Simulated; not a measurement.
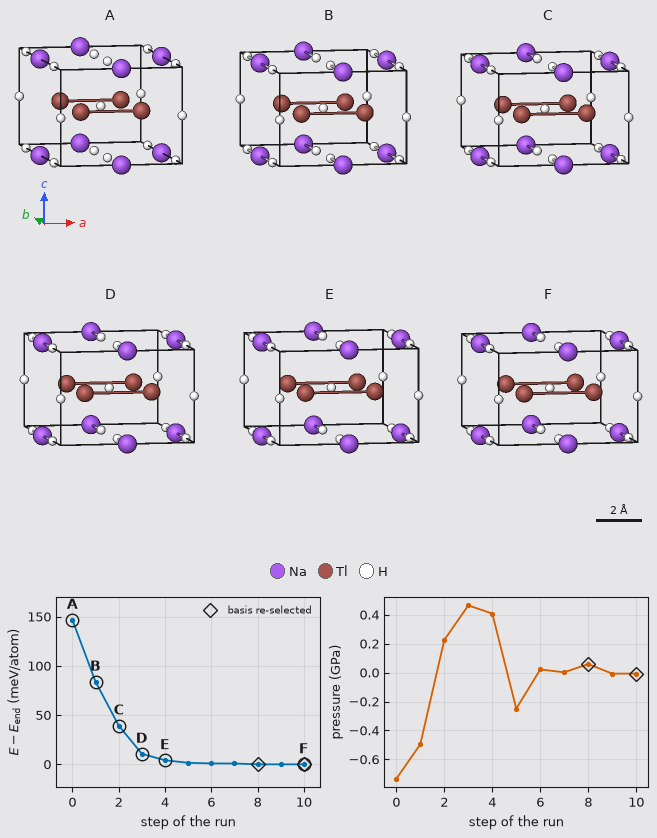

Frames of a relaxation of solid NaTl2H3 (built on the CeAl2Cu3-65 type type), marked on the history of the run. The picture is a ball-and-stick view of the conventional cell (2 times the calculation's cell), seen slightly off an axis. Lengths and directions refer to the drawn axes.

All numbers below come from DFT, PBEsol, plane waves, PAW. Set-up: plane-wave cutoff 420 eV; k-point mesh 4 × 4 × 6; occupations fermi dirac; smearing width 0.03 eV; no spin polarisation; cell and atoms relaxed; force threshold 0.01 eV/Å; at most 120 steps.

Describe the path.

Answer. The largest moves relative to the cell, 0.70 Å, are those of H atoms. Tl and Na stay in place. The volume changes by −2.9 %, with a 5.518 → 6.305 Å (+14.3 %), b 9.228 → 8.217 Å (−11.0 %), c 4.314 → 4.117 Å (−4.6 %). Near-neighbour distances that change, for instance: H–Na 3.128 → 2.087 Å, Tl–Tl 2.759 → 3.153 Å. New near contacts form, among them: H–Na (3.13 → 2.09 Å). The space group stays Cmmm (No. 65). Over 8 accepted moves (10 points after the start) the energy falls by 147 meV per atom. Largest force component: 0.32 eV/Å at the start, 0.0019 eV/Å at the end. The pressure goes from −0.73 to −0.01 GPa. The SCF was repeated twice at an unchanged geometry on a basis and grid sized afresh for the cell, which shifted the energy by 0.8 meV per atom at most. Energy changes below include the shifts from bases selected anew. From step 0 to 1: H atoms move most (0.19 Å), volume −4.0 %, energy −62.8 meV per atom. From step 1 to 2: H atoms move most (0.18 Å), volume −3.0 %, energy −44.6 meV per atom. From step 2 to 3: H atoms move most (0.17 Å), energy −28.7 meV per atom. From step 3 to 4: H atoms move most (0.17 Å), volume +2.5 %, energy −6.6 meV per atom. From step 4 to 10: volume +1.6 %, energy −4.1 meV per atom.

```tsv
step	E − E(0), meV/atom	largest force component, eV/Å	pressure, GPa	volume, Å³/atom	note
0	0.00	0.3196	-0.73	18.303	
1	-62.82	0.3921	-0.50	17.576	
2	-107.38	0.3657	0.23	17.050	
3	-136.07	0.2137	0.46	17.063	
4	-142.64	0.1540	0.41	17.493	
5	-145.20	0.0595	-0.25	17.762	
6	-145.86	0.0047	0.02	17.706	
7	-145.91	0.0014	0.00	17.746	
8	-146.76	0.0017	0.06	17.746	same geometry, new basis
9	-146.78	0.0019	-0.01	17.774	
10	-146.79	0.0019	-0.01	17.774	same geometry, new basis
```

Limits of the set-up: without a dispersion correction the spacing of layers or molecules that only dispersion holds together is unreliable.

The PBEsol relaxation behind this (6 atoms in its input) took 24 s of wall time on 2 threads of Arm Neoverse V1, with a peak memory of 0.4 GiB. Command: `dft run input.yaml --threads 2 --pin off --max-ram 2211MiB --backend cpu --events-out ev --progress --plain --runs-dir out`. The host was shared with other jobs. The program was a development build.
